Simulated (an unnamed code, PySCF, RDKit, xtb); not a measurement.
**Which structure has the formula C2H4ILi?**

Given the formula C2H4ILi and nothing else, which arrangement of the atoms is the most stable in the gas at 298.15 K, and what are its properties?

Plan: many cheap relaxations first (GFN2-xTB), then density-functional screening, relaxation at PBE-D3(BJ)/def2-SVP, vibrations and a final energy. The numbers are computed, not measured.

7 further runs of the same task are left out: 7 set aside as unsound or not needed.

**1. Possible bonding patterns**

All bonding patterns within simple valence rules are listed by program: one Lewis structure each, at most two rings and one unusual centre or charged pair. O–O, O–halogen and N–halogen bonds and N–N–N chains are not drawn. That gives 5 candidates.

| label | SMILES | spin |
| --- | --- | --- |
| c037 | [Li][C@H](C)I | singlet |
| c047 | [Li][CH2]CI | singlet |
| c156 | C[CH+][Li-][I] | singlet |
| c384 | [CH2+][Li-][CH2]I | singlet |
| c825 | [CH3][Li-][CH+]I | singlet |

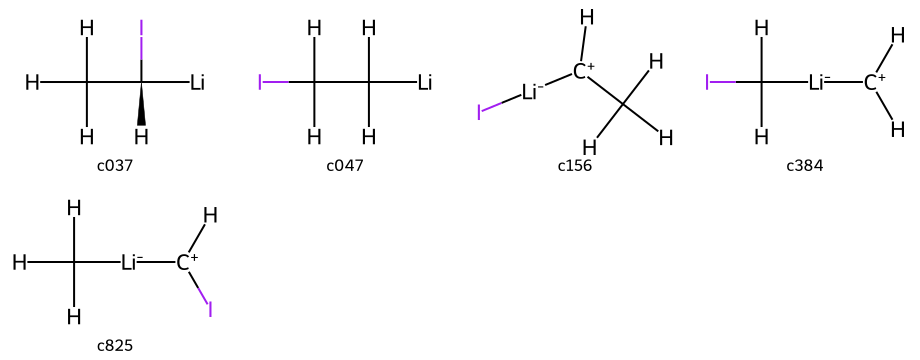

Structural formulas of the candidates.

Candidates are built by distance geometry, with a force field where one applies, in up to four conformers (letters a to d). 6 starts with atoms placed at random are added, to find patterns that the rules miss.

**2. Cheap relaxation of all starts**

All 12 starts are relaxed the same way. One of them, c047a (enumerated, embedded by distance geometry and UFF), in full:

File start.xyz:

```xyz
8
c047a
C      0.016980     0.931953    -1.347633
C      1.455949     1.089221    -1.733986
I      2.352141     2.710886    -0.687341
Li    -1.024445     2.626848    -1.646038
H      0.001215     0.667382    -0.208445
H     -0.436628     0.091739    -1.882253
H      1.505293     1.257835    -2.830738
H      1.999829     0.184413    -1.547942
```

Command:

```
$ xtb start.xyz --gfn 2 --opt
```

What it wrote (excerpt; [...] marks lines left out):

```text
* xtb version 6.7.1
[...]
          :  # basis functions                  26          :
[...]
          :  # electrons                        20          :
[...]
          :  Hamiltonian                  GFN2-xTB          :
[...]
          :  net charge                          0          :
          :  unpaired electrons                  0          :
[...]
   *** convergence criteria satisfied after 13 iterations ***
[...]
   *** GEOMETRY OPTIMIZATION CONVERGED AFTER 42 ITERATIONS ***
[...]
   *** convergence criteria satisfied after 3 iterations ***
[...]
         ::                     SUMMARY                     ::
         :::::::::::::::::::::::::::::::::::::::::::::::::::::
         :: total energy             -10.431375058650 Eh    ::
         :: gradient norm              0.000856163606 Eh/a0 ::
         :: HOMO-LUMO gap              2.498799651850 eV    ::
         ::.................................................::
         :: SCC energy               -10.569973185567 Eh    ::
         :: -> isotropic ES            0.042960819788 Eh    ::
         :: -> anisotropic ES          0.000640086231 Eh    ::
         :: -> anisotropic XC          0.000957303239 Eh    ::
         :: -> dispersion             -0.002899070454 Eh    ::
         :: repulsion energy           0.138598126917 Eh    ::
         :: add. restraining           0.000000000000 Eh    ::
         :: total charge              -0.000000000000 e     ::
         :::::::::::::::::::::::::::::::::::::::::::::::::::::
[...]
        10        2.0000           -0.3647968              -9.9266 (HOMO)
        11                         -0.2729676              -7.4278 (LUMO)
[...]
     #   Z          covCN         q      C6AA      α(0)
     1   6          3.457    -0.084    24.637     7.486
     2   6          3.449    -0.083    24.775     7.530
     3  53          0.751    -0.477   408.180    34.879
     4   3          1.993     0.432    35.580    18.041
     5   1          0.926     0.053     2.284     2.364
     6   1          0.926     0.053     2.279     2.361
     7   1          0.926     0.053     2.277     2.359
     8   1          0.926     0.053     2.281     2.362
[...]
     #   Z sym  total        # sym  WBO       # sym  WBO       # sym  WBO
 ---------------------------------------------------------------------------
     1   6      3.991 --     2      1.988     5      0.974     6      0.974
     2   6      3.990 --     1      1.988     8      0.974     7      0.974
     3  53      0.947 --     4      0.932
     4   3      1.028 --     3      0.932
     5   1      0.997 --     1      0.974
     6   1      0.997 --     1      0.974
     7   1      0.997 --     2      0.974
     8   1      0.997 --     2      0.974
 ---------------------------------------------------------------------------
[...]
molecular dipole:
                 x           y           z       tot (Debye)
 q only:       -0.437      -2.418      -0.407
   full:       -0.731      -4.034      -0.679      10.562
molecular quadrupole (traceless):
[...]
          | TOTAL ENERGY              -10.431375058650 Eh   |
          | GRADIENT NORM               0.000856163606 Eh/α |
          | HOMO-LUMO GAP               2.498799651850 eV   |
           -------------------------------------------------
[...]
```

**3. Distinct minima at GFN2-xTB**

12 of the 12 relaxations converged; 5 ended on a minimum already found. 7 distinct structures remain:

```csv
label,start,SMILES after,spin,energy (kcal/mol),note
c384a,drawn,[I][Li]1[CH2][CH2]1 ‡,singlet,0.0,bonds changed
c825a,drawn and random,[CH3][CH]1[Li][I]1 ‡,singlet,39.5,bonds changed
c047b,drawn,[Li][CH2]CI,singlet,45.0,
c718,random,[H][H].[I][Li]1[CH][CH]1 ‡,singlet,47.3,fell apart
c934,random,[CH][CH][LiH][IH] ‡,singlet,49.6,
c156a,drawn,[CH3][CH][Li][I] ‡,singlet,56.4,
c864,random,[CH2][CH][Li][IH] ‡,singlet,62.7,
```

‡ marks the bonded skeleton alone, with all bonds drawn single: no Lewis structure was assigned that passes a check against the bond lengths.

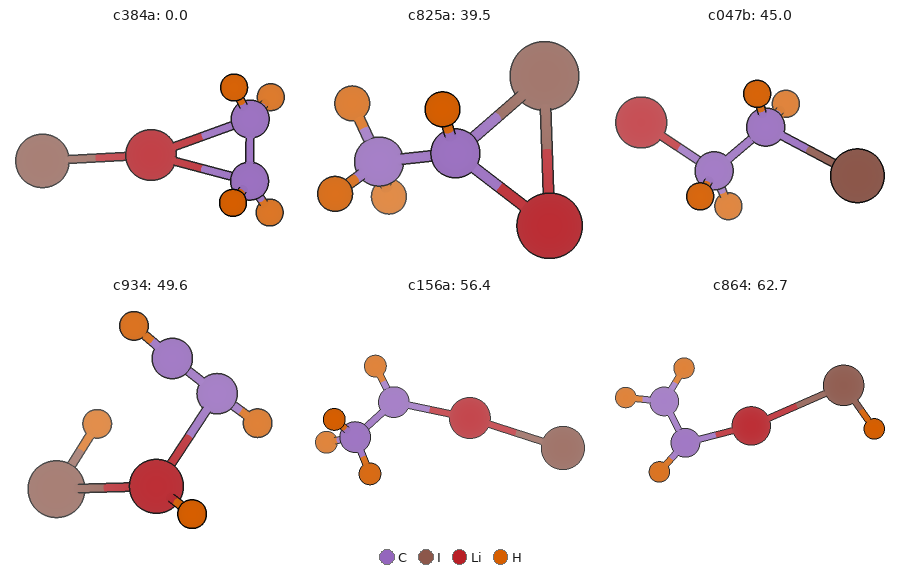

The 6 lowest minima that did not fall apart, with their GFN2-xTB energies in kcal/mol.

**4. Single points on the low minima**

A choice of the minima (the low ones first, few conformers of a pattern, up to a cap) and the lowest that fell apart get a single point at r2SCAN-D4/def2-SVP on the tight-binding geometry, and one at HF/STO-3G for comparison. The lowest singlets are also tried as triplets at the same geometry (label ending in t). The first, c384a:

File input.yaml:

```yaml
crystal:
  periodic: [false, false, false]
  atoms:
    - {symbol: C, position_ang: [1.175638, 0.377657, -0.601837]}
    - {symbol: C, position_ang: [2.384750, 0.877171, -0.794005]}
    - {symbol: I, position_ang: [0.871432, 4.003927, 2.609457]}
    - {symbol: Li, position_ang: [1.353994, 2.230718, 0.879616]}
    - {symbol: H, position_ang: [0.336158, 0.670522, -1.213190]}
    - {symbol: H, position_ang: [0.992920, -0.410718, 0.112105]}
    - {symbol: H, position_ang: [2.584534, 1.599140, -1.570744]}
    - {symbol: H, position_ang: [3.242045, 0.518372, -0.245487]}
basis:
  gaussian:
    orbitals: def2-SVP
hamiltonian:
  xc: r2scan
  dispersion: d4
scf:
  lower_state_search: off
```

Command:

```
$ dft run input.yaml --threads 2 --pin off --max-ram 4350MiB --events-out events.jsonl --progress --plain --runs-dir runs
```

What it wrote (excerpt; [...] marks lines left out):

```text
Warning: RAYON_NUM_THREADS=2 ignored (pool sized by the plan → 2); use --threads N
Functional definition: r2SCAN
  name "r2SCAN"
[...]
1000 factors; their error is unknown
[...]
mean field -10445.99461782 eV, -383.8832216555 hartree, gradient 1.1e-6 eV, S^2 0.000000; 0 other end points of the search recorded, 0 dependent functions left out
reference -10445.99463032 eV, -383.8832221147 hartree; 22, 22 occupied and 61, 61 virtual orbitals, 1000 factors
Total energy: -10446.02186954 eV, -383.8842231378 hartree
Checks for a lower state left out: stability, starts, cluster_reference, orbital_swaps, neighbouring_geometries, increment
```

Run time: 1.2 s. Hardware: 2 threads of Arm Neoverse V2, shared host.

Relative energies in kcal/mol, each column from its lowest structure that stays in one piece:

```csv
label,SMILES,spin,GFN2-xTB,HF/STO-3G,r2SCAN-D4/def2-SVP
c384a,[I][Li]1[CH2][CH2]1 ‡,singlet,0.0,0.0,0.0
c825a,[CH3][CH]1[Li][I]1 ‡,singlet,39.5,44.6,38.3
c047b,[Li][CH2]CI,singlet,45.0,77.0,44.4
c718,[H][H].[I][Li]1[CH][CH]1 ‡,singlet,47.3,73.7,57.7
c384at,[I][Li]1[CH2][CH2]1 ‡,triplet,–,–,88.9
c825at,[CH3][CH]1[Li][I]1 ‡,triplet,–,–,96.7
c047bt,[Li][CH2]CI,triplet,–,–,104.0
c934,[CH][CH][LiH][IH] ‡,singlet,49.6,123.7,121.0
```

‡ marks the bonded skeleton alone, with all bonds drawn single: no Lewis structure was assigned that passes a check against the bond lengths.

**5. Third filter: density-functional geometries**

3 candidates are relaxed at PBE-D3(BJ)/def2-SVP (chosen among the lowest in one piece). The first, c384a:

File input.yaml:

```yaml
crystal:
  periodic: [false, false, false]
  atoms:
    - symbol: C
      position_ang: [1.175638, 0.377657, -0.601837]
    - symbol: C
      position_ang: [2.384750, 0.877171, -0.794005]
    - symbol: I
      position_ang: [0.871432, 4.003927, 2.609457]
    - symbol: Li
      position_ang: [1.353994, 2.230718, 0.879616]
    - symbol: H
      position_ang: [0.336158, 0.670522, -1.213190]
    - symbol: H
      position_ang: [0.992920, -0.410718, 0.112105]
    - symbol: H
      position_ang: [2.584534, 1.599140, -1.570744]
    - symbol: H
      position_ang: [3.242045, 0.518372, -0.245487]
basis:
  gaussian:
    orbitals: def2-SVP
total_charge: 0
relax:
  f_tol: 0.003
scf:
  lower_state_search: "off"
hamiltonian:
  xc: pbe
  dispersion: d3bj
```

Command:

```
$ dft run input.yaml --threads 2 --pin off --max-ram 4350MiB --events-out events.jsonl --progress --plain --runs-dir runs
```

What it wrote (excerpt; [...] marks lines left out):

```text
Warning: RAYON_NUM_THREADS=2 ignored (pool sized by the plan → 2); use --threads N
[...]
Functional definition: PBE
  name "PBE"
[...]
1000 factors; their error is unknown
[...]
mean field -10440.24923891 eV, -383.6720828749 hartree, gradient 2.5e-6 eV, S^2 0.000000; 0 other end points of the search recorded, 0 dependent functions left out
[...]
reference -10440.24928553 eV, -383.6720845881 hartree; 22, 22 occupied and 61, 61 virtual orbitals, 1000 factors
relax step   1: F+E_penalty+E_count = -10440.38104934 eV  Δ(F+E_penalty+E_count) = +0.000e0 eV  max|allowed force component| = 7.442e-1 eV/Å  Δτ_max = 0.0000 Å  (15 SCF iters, accepted)
[...]
relax step   5: F+E_penalty+E_count = -10440.48929153 eV  Δ(F+E_penalty+E_count) = -9.292e-4 eV  max|allowed force component| = 9.828e-3 eV/Å  Δτ_max = 0.0252 Å  (21 SCF iters, accepted)
[...]
Total energy: -10440.48937010 eV, -383.6809075333 hartree
Atom 0 at     1.164575     0.365208    -0.602895 Å, force     0.002454     0.000432    -0.000768 eV/Å
Atom 1 at     2.398518     0.875230    -0.798818 Å, force    -0.001499    -0.000648     0.000059 eV/Å
Atom 2 at     0.883718     3.936563     2.543107 Å, force    -0.000596     0.001090     0.001295 eV/Å
Atom 3 at     1.355023     2.260790     0.888025 Å, force     0.000405    -0.000716    -0.000872 eV/Å
Atom 4 at     0.299355     0.695111    -1.203633 Å, force    -0.000957     0.000147    -0.000041 eV/Å
Atom 5 at     0.977228    -0.428254     0.141187 Å, force    -0.000695    -0.000353     0.000714 eV/Å
Atom 6 at     2.592590     1.642769    -1.567969 Å, force     0.000314     0.000294    -0.000535 eV/Å
Atom 7 at     3.270463     0.519371    -0.223089 Å, force     0.000574    -0.000246     0.000149 eV/Å
Dipole moment:     0.330872    -1.194578    -1.175433 e Å
Checks for a lower state left out: stability, starts, cluster_reference, orbital_swaps, neighbouring_geometries, increment
```

It took 5.1 s on 2 threads of Arm Neoverse V2, shared host.

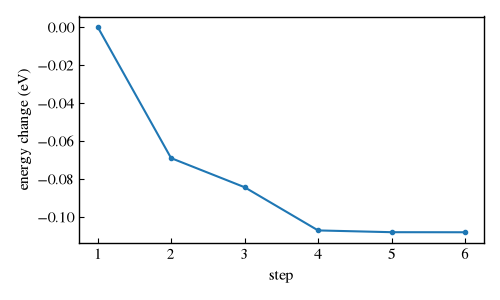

Energy along the run, all evaluated steps.

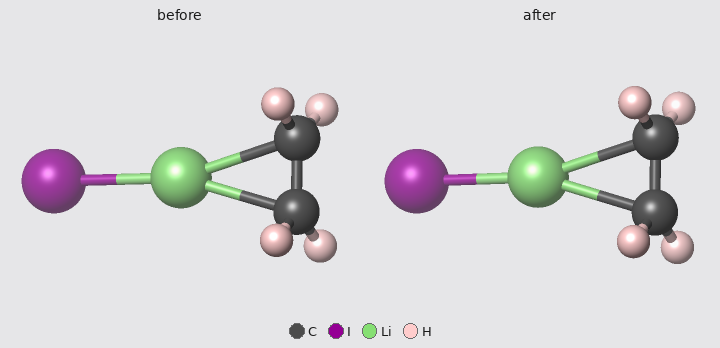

Before and after, at one scale.

After the run. Bond lengths: C1–C2 1.349 Å, C1–Li4 2.419 Å, I3–Li4 2.402 Å, C1–H5 1.104 Å, C1–H6 1.104 Å, C2–H7 1.104 Å, C2–H8 1.104 Å. Angles: C2–C1–Li4 73.8°, C1–Li4–I3 162.9°, C1–C2–H7 121.7°, C1–C2–H8 121.7°, C2–C1–H5 121.7°, C2–C1–H6 121.7°, Li4–C1–H5 99.4°, Li4–C1–H6 99.3°, H7–C2–H8 116.7°, H5–C1–H6 116.7°.

**6. After refinement**

| label | spin | r2SCAN-D4/def2-SVP (kcal/mol) | PBE-D3(BJ)/def2-SVP, relaxed (kcal/mol) | time |
| --- | --- | --- | --- | --- |
| c384a | singlet | 0.0 | 0.0 | 5.1 s |
| c825a | singlet | 38.3 | 37.1 | 11 s |
| c047b | singlet | 44.4 | 42.6 | 11 s |

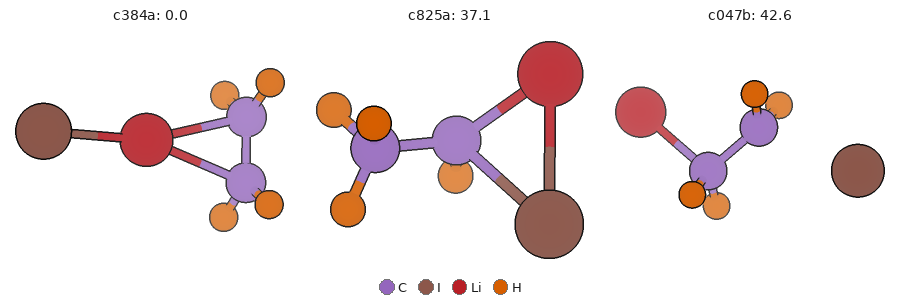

The relaxed structures, with energies at PBE-D3(BJ)/def2-SVP in kcal/mol.

**7. Vibrations and thermal terms**

The lowest few in one piece go on as finalists. Harmonic vibrations at PBE-D3(BJ)/def2-SVP test each finalist and give the zero-point energy and the thermal terms. The first, c384a:

File input.yaml:

```yaml
basis:
  gaussian: {orbitals: def2-SVP}
crystal:
  periodic: [false, false, false]
  atoms:
    - {symbol: C, position_ang: [1.164575, 0.365208, -0.602895]}
    - {symbol: C, position_ang: [2.398518, 0.875230, -0.798818]}
    - {symbol: I, position_ang: [0.883718, 3.936563, 2.543107]}
    - {symbol: Li, position_ang: [1.355023, 2.260790, 0.888025]}
    - {symbol: H, position_ang: [0.299355, 0.695111, -1.203633]}
    - {symbol: H, position_ang: [0.977228, -0.428254, 0.141187]}
    - {symbol: H, position_ang: [2.592590, 1.642769, -1.567969]}
    - {symbol: H, position_ang: [3.270463, 0.519371, -0.223089]}
scf: {lower_state_search: "off"}
phonons: {}
hamiltonian: {xc: {name: PBE}, dispersion: d3bj}
```

Command:

```
$ dft run input.yaml --threads 2 --pin off --max-ram 4350MiB --events-out events.jsonl --progress --plain --runs-dir runs
```

What it wrote (excerpt; [...] marks lines left out):

```text
Warning: RAYON_NUM_THREADS=2 ignored (pool sized by the plan → 2); use --threads N
Functional definition: PBE
  name "PBE"
[...]
1000 factors; their error is unknown
[...]
mean field -10440.35596428 eV, -383.6760049597 hartree, gradient 2.3e-6 eV, S^2 0.000000; 0 other end points of the search recorded, 0 dependent functions left out
[...]
reference -10440.35601021 eV, -383.6760066478 hartree; 22, 22 occupied and 61, 61 virtual orbitals, 1000 factors
[...]
1000 factors; their error is unknown
mean field -10440.35573858 eV, -383.6759966656 hartree, gradient 9.1e-7 eV, S^2 0.000000; 0 other end points of the search recorded, 0 dependent functions left out
[...]
reference -10440.35578450 eV, -383.6759983532 hartree; 22, 22 occupied and 61, 61 virtual orbitals, 1000 factors
[...]
1000 factors; their error is unknown
mean field -10440.35573342 eV, -383.6759964759 hartree, gradient 8.3e-7 eV, S^2 0.000000; 0 other end points of the search recorded, 0 dependent functions left out
[...]
WARN: phonons: modes at or below zero, which the zero-point energy, F, S and C_V leave out: 2, the lowest at -31.80 cm⁻¹. A minimum has none, and a first-order saddle one
[...]
Total energy: -10440.48937010 eV, -383.6809075332 hartree
Atom 0 at     1.164575     0.365208    -0.602895 Å, force     0.002437     0.000415    -0.000754 eV/Å
Atom 1 at     2.398518     0.875230    -0.798818 Å, force    -0.001486    -0.000664     0.000075 eV/Å
Atom 2 at     0.883718     3.936563     2.543107 Å, force    -0.000596     0.001089     0.001294 eV/Å
Atom 3 at     1.355023     2.260790     0.888025 Å, force     0.000405    -0.000716    -0.000872 eV/Å
Atom 4 at     0.299355     0.695111    -1.203633 Å, force    -0.000955     0.000147    -0.000040 eV/Å
Atom 5 at     0.977228    -0.428254     0.141187 Å, force    -0.000693    -0.000340     0.000702 eV/Å
Atom 6 at     2.592590     1.642769    -1.567969 Å, force     0.000318     0.000312    -0.000552 eV/Å
Atom 7 at     3.270463     0.519371    -0.223089 Å, force     0.000570    -0.000243     0.000147 eV/Å
Dipole moment:     0.330872    -1.194578    -1.175434 e Å
Vibrations: -31.80 -31.03 122.66 148.53 202.59 543.38 796.19 950.76 967.65 1036.33 1177.84 1317.33 1394.44 1622.35 3057.74 3069.12 3150.44 3171.66 cm⁻¹, zero-point energy 1.409019 eV
Checks for a lower state left out: stability, starts, cluster_reference, orbital_swaps, neighbouring_geometries, increment
```

It took 32 s on 2 threads of Arm Neoverse V2, shared host.

**8. c384a is a saddle point: moving off it**

The lowest mode of c384a is imaginary, 32i cm⁻¹. The structure is pushed 0.25 Å along it and relaxed again.

File input.yaml:

```yaml
crystal:
  periodic: [false, false, false]
  atoms:
    - {symbol: C, position_ang: [1.169189, 0.362946, -0.573359]}
    - {symbol: C, position_ang: [2.401180, 0.860947, -0.780565]}
    - {symbol: I, position_ang: [0.885292, 3.928872, 2.545548]}
    - {symbol: Li, position_ang: [1.279275, 2.423435, 0.708173]}
    - {symbol: H, position_ang: [0.346957, 0.559178, -1.292919]}
    - {symbol: H, position_ang: [0.960452, -0.319610, 0.289637]}
    - {symbol: H, position_ang: [2.645709, 1.492714, -1.672755]}
    - {symbol: H, position_ang: [3.243357, 0.615579, -0.085449]}
basis:
  gaussian: {orbitals: def2-SVP}
hamiltonian: {xc: pbe, dispersion: d3bj}
scf: {lower_state_search: off}
relax: {f_tol: 0.003}
```

Command:

```
$ dft run input.yaml --threads 2 --pin off --max-ram 4350MiB --events-out events.jsonl --progress --plain --runs-dir runs
```

What it wrote (excerpt; [...] marks lines left out):

```text
Warning: RAYON_NUM_THREADS=2 ignored (pool sized by the plan → 2); use --threads N
[...]
Functional definition: PBE
  name "PBE"
[...]
1000 factors; their error is unknown
[...]
mean field -10440.33975728 eV, -383.6754093635 hartree, gradient 4.1e-6 eV, S^2 0.000000; 0 other end points of the search recorded, 0 dependent functions left out
[...]
reference -10440.33980424 eV, -383.6754110892 hartree; 22, 22 occupied and 61, 61 virtual orbitals, 1000 factors
relax step   1: F+E_penalty+E_count = -10440.47339941 eV  Δ(F+E_penalty+E_count) = +0.000e0 eV  max|allowed force component| = 7.089e-1 eV/Å  Δτ_max = 0.0000 Å  (15 SCF iters, accepted)
[...]
relax step   9: F+E_penalty+E_count = -10440.49133904 eV  Δ(F+E_penalty+E_count) = -3.526e-4 eV  max|allowed force component| = 4.883e-2 eV/Å  Δτ_max = 0.0136 Å  (19 SCF iters, accepted)
[...]
Total energy: -10440.51093462 eV, -383.6817000147 hartree
Atom 0 at     1.216285     0.540916    -0.310355 Å, force     0.000150     0.000042    -0.000107 eV/Å
Atom 1 at     2.416521     0.828471    -0.864519 Å, force    -0.000270    -0.000525    -0.000116 eV/Å
Atom 2 at     0.141101     3.273550     2.105833 Å, force     0.000056    -0.000177    -0.000108 eV/Å
Atom 3 at     1.906937     2.615821     0.594933 Å, force    -0.000207     0.000295     0.000256 eV/Å
Atom 4 at     0.267463     0.859925    -0.772553 Å, force     0.000046     0.000136     0.000128 eV/Å
Atom 5 at     1.127373    -0.035720     0.625184 Å, force    -0.000013     0.000168     0.000024 eV/Å
Atom 6 at     2.495422     1.370992    -1.823006 Å, force     0.000117    -0.000006    -0.000007 eV/Å
Atom 7 at     3.360310     0.470105    -0.417205 Å, force     0.000121     0.000066    -0.000069 eV/Å
Dipole moment:     0.949299    -0.578580    -0.956571 e Å
Checks for a lower state left out: stability, starts, cluster_reference, orbital_swaps, neighbouring_geometries, increment
```

It took 28 s on 2 threads of Arm Neoverse V2, shared host.

The energy changes by -0.50 kcal/mol.

**9. Thermal terms of the finalists**

At 298.15 K and 1 atm, ideal gas, rigid rotor and harmonic oscillator:

```
label                 SMILES     spin  point group  lowest mode (cm⁻¹)  zero-point (kcal/mol)  G − E (kcal/mol)
c384a  [I][Li]1[CH2][CH2]1 ‡  singlet           Cs                  51                   32.8              12.3
c825a   [CH3][CH]1[Li][I]1 ‡  singlet           C1                 185                   32.7              13.5
c047b            [Li][CH2]CI  singlet           Cs                  57                   32.5              12.7
```

Chiral structures get −RT ln 2 for their mirror image.

‡ marks the bonded skeleton alone, with all bonds drawn single: no Lewis structure was assigned that passes a check against the bond lengths.

**10. Last filter: a higher level**

Each finalist gets a single point at CCSD(T)/def2-TZVP.

c384a, CCSD(T)/def2-TZVP:

File input.yaml:

```yaml
crystal:
  periodic: [false, false, false]
  atoms:
    - {symbol: C, position_ang: [1.216285, 0.540916, -0.310355]}
    - {symbol: C, position_ang: [2.416521, 0.828471, -0.864519]}
    - {symbol: I, position_ang: [0.141101, 3.273550, 2.105833]}
    - {symbol: Li, position_ang: [1.906937, 2.615821, 0.594933]}
    - {symbol: H, position_ang: [0.267463, 0.859925, -0.772553]}
    - {symbol: H, position_ang: [1.127373, -0.035720, 0.625184]}
    - {symbol: H, position_ang: [2.495422, 1.370992, -1.823006]}
    - {symbol: H, position_ang: [3.360310, 0.470105, -0.417205]}
basis:
  gaussian: {orbitals: def2-TZVP}
correlation: {method: ccsd_t, frozen_orbitals: {C: 1, I: 4, H: 0, Li: 0}}
```

Command:

```
$ dft run input.yaml --threads 2 --pin off --max-ram 4350MiB --events-out events.jsonl --progress --plain --runs-dir runs
```

What it wrote (excerpt; [...] marks lines left out):

```text
Warning: RAYON_NUM_THREADS=2 ignored (pool sized by the plan → 2); use --threads N
Functional definition: HF
  name "HF"
[...]
1224 factors; integrals over basis functions are off by at most 1.1e-3 eV
[...]
mean field -10402.06564886 eV, -382.2688618223 hartree, gradient 1.3e-6 eV, S^2 0.000000; 0 other end points of the search recorded, 0 dependent functions left out
6 core orbitals not correlated: weight in the atoms' cores, before any rotation towards them, 1.000 or more for the frozen orbitals, at most 0.000 for the correlated occupied ones
reference -10402.06564886 eV, -382.2688618223 hartree; 16, 16 occupied and 128, 128 virtual orbitals, 1224 factors
second order -23.44832930 eV of doubles, -0.00000000 eV of singles
cycle   1  -22.88774202 eV  change    5.6e-1 eV  update   8.8e-2
[...]
cycle   9  -23.50956005 eV  change   -2.3e-5 eV  update   2.2e-5
perturbative correction -0.66537537 eV, -0.0244520940 hartree
Total energy: -10426.24058428 eV, -383.1572743127 hartree
```

It took 33 s on 2 threads of Arm Neoverse V2, shared host; peak memory 1.3 GiB.

[end of part 1 of 2]
